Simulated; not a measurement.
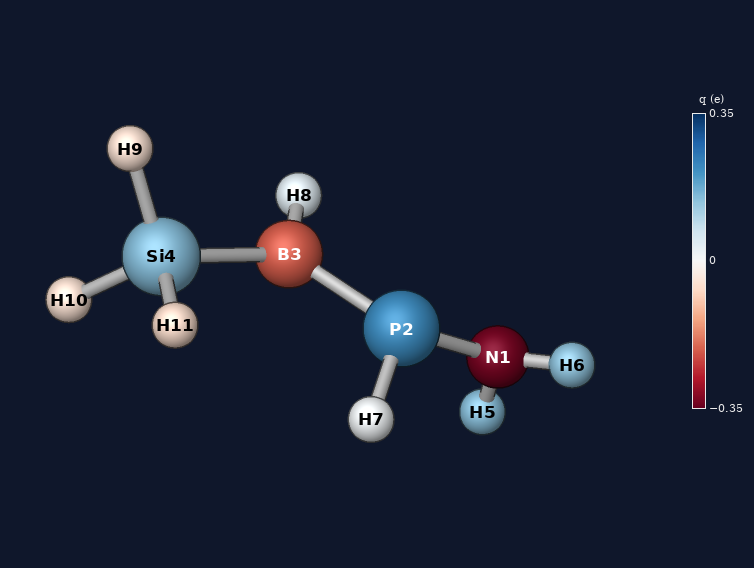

Atoms are coloured by their Mulliken charges. The geometry was computed by an optimisation with PBE-D4/def2-SVP. No frequency run is at hand to confirm it as a minimum. Method: RKS PBE-D4/def2-SVP.

Give the Mulliken charges atom by atom.

| atom | value (e) |
| --- | --- |
| N1 | −0.34 |
| P2 | 0.22 |
| B3 | −0.21 |
| Si4 | 0.15 |
| H5 | 0.15 |
| H6 | 0.14 |
| H7 | 0.01 |
| H8 | 0.04 |
| H9 | −0.05 |
| H10 | −0.05 |
| H11 | −0.06 |

Mulliken values depend strongly on the basis set and can even reverse the polarity of a bond.

Time and hardware: the run behind this (11 atoms in its input) took 29 s of wall time on 2 threads of Arm Neoverse V1. The host was shared, and the program was a development build.
